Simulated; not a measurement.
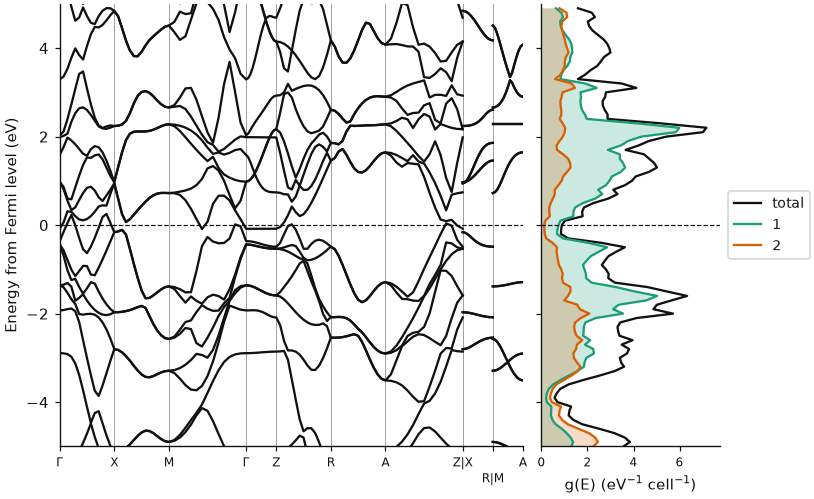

Band structure and density of states. Energies are counted from the Fermi level. The partial curves are projected on Löwdin-orthogonalised atomic shells.

The material is NbSb, space group P4/nmm (No. 129), 4 atoms in the cell.

Method: DFT PBE, scalar-relativistic, plane waves, PAW, no spin polarisation, 14×14×8 k mesh, 420 eV cutoff.

### The numbered curves are projections. Which is which? The candidates: Nb, Sb.

1 is Nb; 2 is Sb.

### Metal, semiconductor or insulator?

A metal: bands cross the Fermi level along this path.

The structure is an invented one, so it need not be a known or stable phase.

The PBE single point behind this (4 atoms in its input) needed 1.7 min of wall time on one thread of Arm Neoverse V1, with a peak memory of 0.78 GiB. The host was shared with other jobs. The program was a development build.
